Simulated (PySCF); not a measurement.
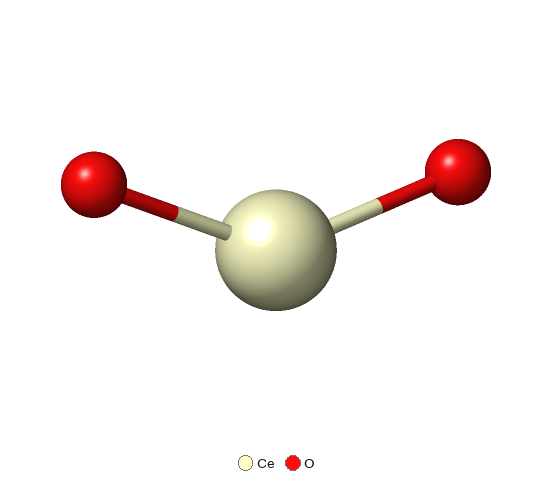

Charge 0, singlet. Sticks follow a distance rule. Harmonic vibrations computed with RKS-based PBE0, Ce def2-TZVP with ECP28, O def2-TZVP; scalar-relativistic core potentials; density fitting (PySCF 2.14.0) at a stationary point of the same level.

**Minimum or transition state?**

A minimum: no imaginary frequency, and the lowest mode lies at 71 cm⁻¹.

**List the wavenumbers.**

3 modes: 71, 814, 821 cm⁻¹.

The search tried a few shapes and spins; others may lie lower.

The PySCF run behind this (3 atoms in its input) took 51 s of wall time on 4 threads of Arm Neoverse V1. The host was shared with other jobs.
